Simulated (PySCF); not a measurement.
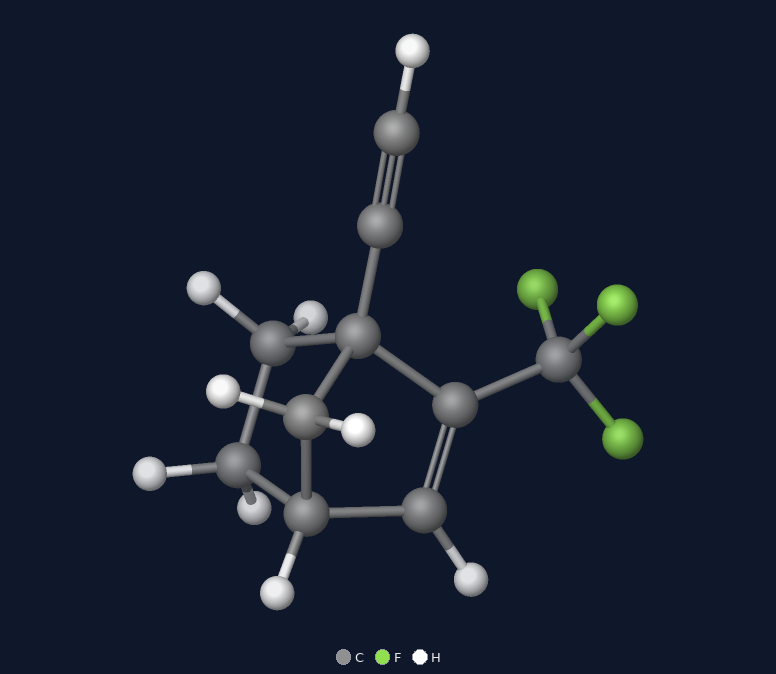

Rendered structure (ball-and-stick style). Double and triple bonds are drawn as two and three sticks.

The geometry was computed by an optimisation with PBE0-D3(BJ)/def2-SVP. No frequency run is at hand to confirm it as a minimum.

> Count the atoms of each element.

C₁₀H₉F₃, 22 atoms: 10 carbon, 9 hydrogen and 3 fluorine.

> Give a SMILES string for it.

C#C[C@@]12CC[C@@H](C=C1C(F)(F)F)C2

More results for the same structure follow; atom numbers are the same in all pictures, views and colours differ.

### Geometry

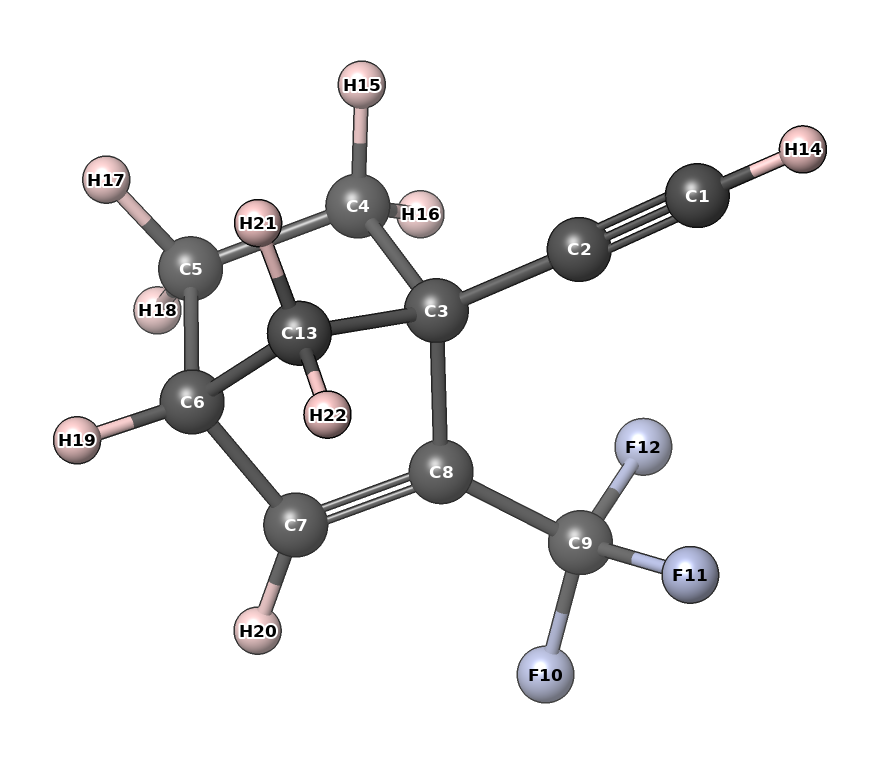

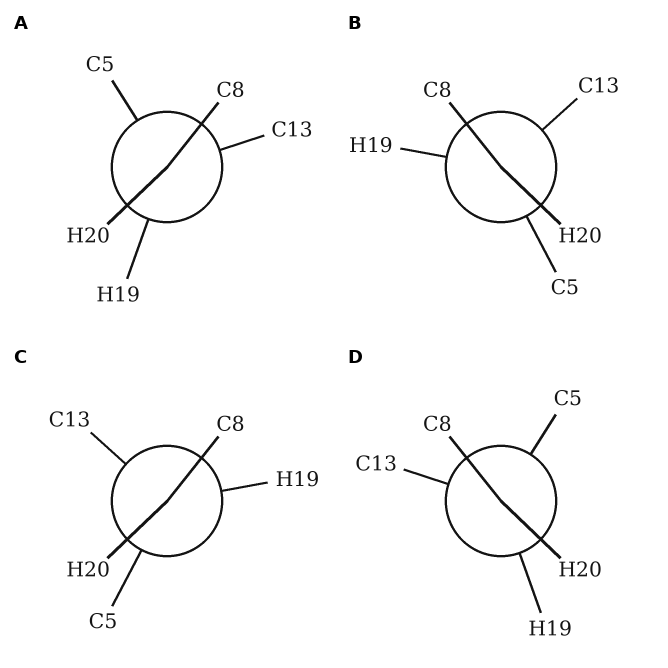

Atoms fade into the background with distance from the viewer. Bonds that would overlap in a projection are set slightly apart. No frequency run is at hand to confirm it as a minimum.

> Which Newman projection shows the view along C7–C6, with C7 in front?

D. The torsion angle C8–C7–C6–C5 is 71°, synclinal (gauche).

### Ring current

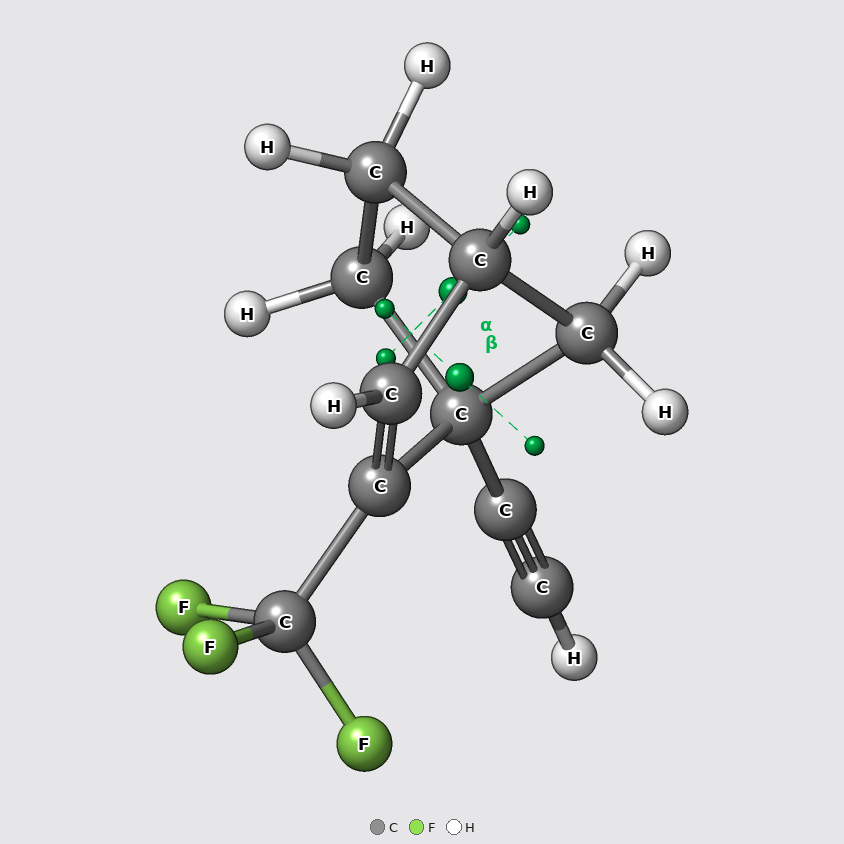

The small points mark where nucleus-independent chemical shifts (NICS) were computed: at the centre of each lettered ring and 1 Å above and below it. No frequency run is at hand to confirm it as a minimum. Properties computed with GIAO WP04/pcSseg-1 NMR shielding, non-relativistic, gas phase (PySCF 2.14.0).

Give NICS(0), NICS(1) and the out-of-plane component NICS(1)zz for each ring (means of the two sides).

```json
{"ring": "α", "members": "C5", "NICS(0)": "−8.0", "NICS(1)": "−6.4", "NICS(1)zz": "−9.7"}
{"ring": "β", "members": "C5", "NICS(0)": "−7.2", "NICS(1)": "−7.2", "NICS(1)zz": "−7.8"}
```

Values in ppm.

### Dipole moment

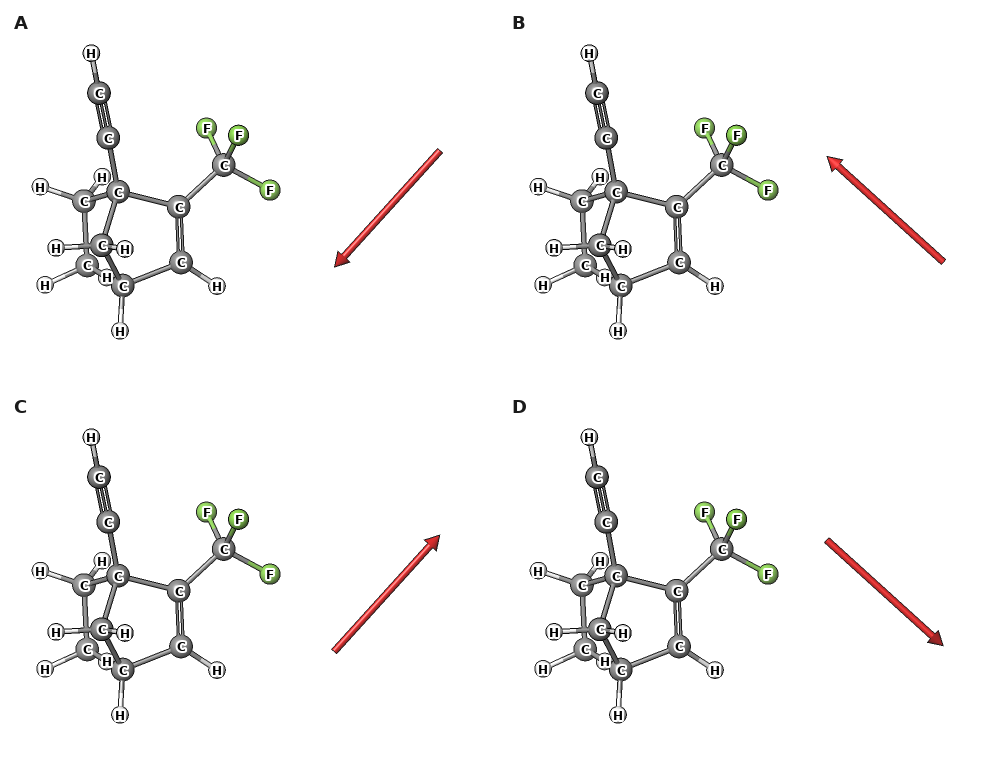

The same molecule four times, each with an arrow. No frequency run is at hand to confirm it as a minimum. Level of theory: CAM-B3LYP/def2-SVPD, gas phase (PySCF 2.14.0).

> Which arrow points along the dipole moment, from the negative to the positive end?

A. The dipole moment is 3.33 D.

### Polarisability

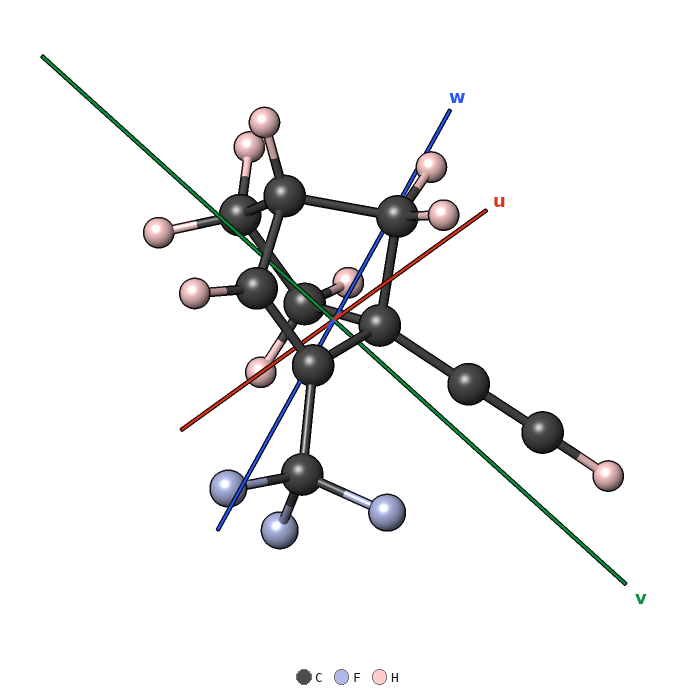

The lines u, v and w are the principal axes of the static dipole polarisability. No frequency run is at hand to confirm it as a minimum. Level of theory: CAM-B3LYP/def2-SVPD (PySCF 2.14.0).

> Along which axis is the molecule most polarisable, and along which least?

Most along v, least along u.

> Give the three principal values.

u 90.6, v 132.3, w 102.3 bohr³; mean 108.4, anisotropy 37.3 bohr³.

Wall time of the runs with 22 atoms in the input: WP04/pcSseg-1 NMR shielding, 24 s; TDDFT CAM-B3LYP/def2-SVPD, 63 s; PBE0-D3(BJ)/def2-SVP geometry optimisation, 89 s. They ran on 2 threads of AMD EPYC 9R45. The times give a sense of scale, and aren't a controlled comparison. The hosts were shared, so the times are rough.
